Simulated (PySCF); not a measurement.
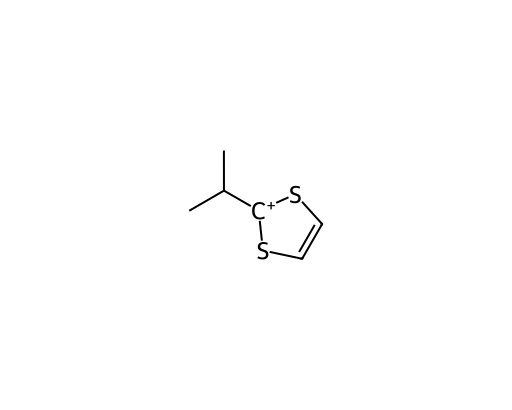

State: charge +1, singlet.

**Transcribe the drawing into SMILES.**

CC(C)[c+]1sccs1

**What is the molecular formula?**

C6H9S2, charge +1.

More results for the same structure follow; atom numbers are the same in all pictures, views and colours differ. Computed geometry: GFN2-xTB optimisation. No frequency run is at hand to confirm it as a minimum.

**Shape**

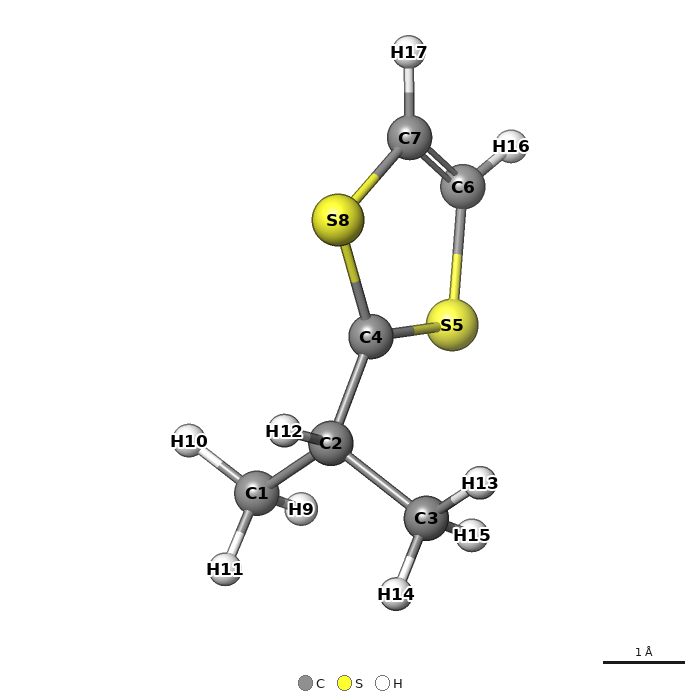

Numbered structure. No frequency run is at hand to confirm it as a minimum.

**How are the neighbours of atom 2 arranged?**

C2 has 4 neighbours (C1 at 1.53, C3 at 1.53, C4 at 1.49, H12 at 1.09 Å); the arrangement is tetrahedral.

**How are the neighbours of atom 5 arranged?**

S5 has 2 neighbours (C4 at 1.70, C6 at 1.72 Å); the arrangement is bent.

**What is the geometry at C4?**

C4 has 3 neighbours (C2 at 1.49, S5 at 1.70, S8 at 1.69 Å); the arrangement is trigonal planar.

**How are the neighbours of atom 8 arranged?**

S8 has 2 neighbours (C4 at 1.69, C7 at 1.72 Å); the arrangement is bent.

**What is the dihedral angle C4–S5–C6–C7?**

0° in size, that is syn (eclipsed).

**Electronic properties**

No frequency run is at hand to confirm it as a minimum. Level of theory: PBE0/def2-SVPD, gas phase (PySCF 2.14.0). Excitations: vertical, linear response.

What does the calculation give?

- HOMO energy (Kohn–Sham orbital): −12.73 eV
- LUMO energy (Kohn–Sham orbital): −7.24 eV
- HOMO–LUMO gap: 5.49 eV
- mean static polarisability: 97.6 bohr³
- lowest vertical singlet excitation: 4.68 eV
- its oscillator strength: 0.122

**Quadrupole coupling**

No frequency run is at hand to confirm it as a minimum. Electric field gradients from the ground-state density, PBE0/pcSseg-1 (PySCF 2.14.0), non-relativistic apart from any core potentials.

Give the largest field-gradient component, the quadrupole coupling constant and the asymmetry for 33S at S5 (Q = −67.81 mb), 33S at S8 (Q = −67.81 mb), 2H at H9 (Q = 2.86 mb), 2H at H10 (Q = 2.86 mb), 2H at H11 (Q = 2.86 mb), 2H at H12 (Q = 2.86 mb).

| atom | V_zz (a.u.) | e²qQ/h (MHz) | η |
| --- | --- | --- | --- |
| S5 | 1.683 | −26.8 | 0.16 |
| S8 | 1.666 | −26.5 | 0.12 |
| H9 | 0.309 | 0.208 | 0.05 |
| H10 | 0.310 | 0.208 | 0.04 |
| H11 | 0.311 | 0.209 | 0.04 |
| H12 | 0.286 | 0.192 | 0.07 |

**NMR shielding**

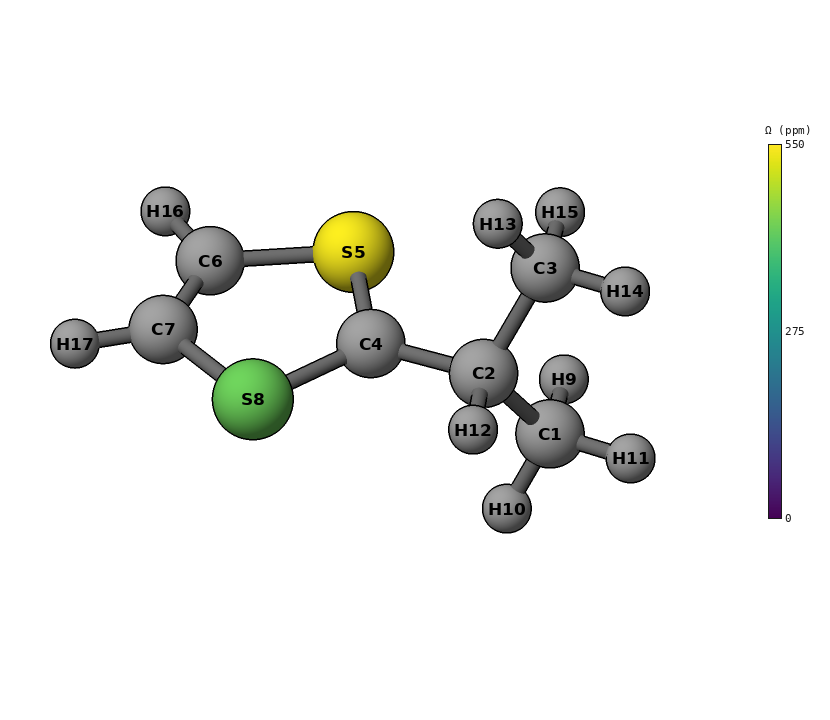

The S atoms are coloured by the span of their shielding tensor. No frequency run is at hand to confirm it as a minimum. Properties computed with GIAO PBE0/pcSseg-1 NMR shielding, non-relativistic, gas phase (PySCF 2.14.0). Principal shieldings σ11 ≤ σ22 ≤ σ33, span Ω = σ33 − σ11, skew κ = 3(σiso − σ22)/Ω.

**Which S atom has the most anisotropic shielding?**

S5, with a span of 540 ppm.

Give the shielding tensors of the S atoms.

| atom | σ11 | σ22 | σ33 | σiso | Ω | κ |
| --- | --- | --- | --- | --- | --- | --- |
| S5 | −174.8 | 112.7 | 365.7 | 101.2 | 540.5 | −0.06 |
| S8 | −114.5 | 103.8 | 311.2 | 100.2 | 425.6 | −0.03 |

Shieldings and span in ppm.

Wall time of the runs with 17 atoms in the input: PBE0/pcSseg-1 NMR shielding, 34 s; TDDFT PBE0/def2-SVPD, 73 s. They ran on one thread of Intel Xeon Platinum 8488C. This isn't a like-for-like benchmark. The hosts were shared with other jobs, which can slow a run.
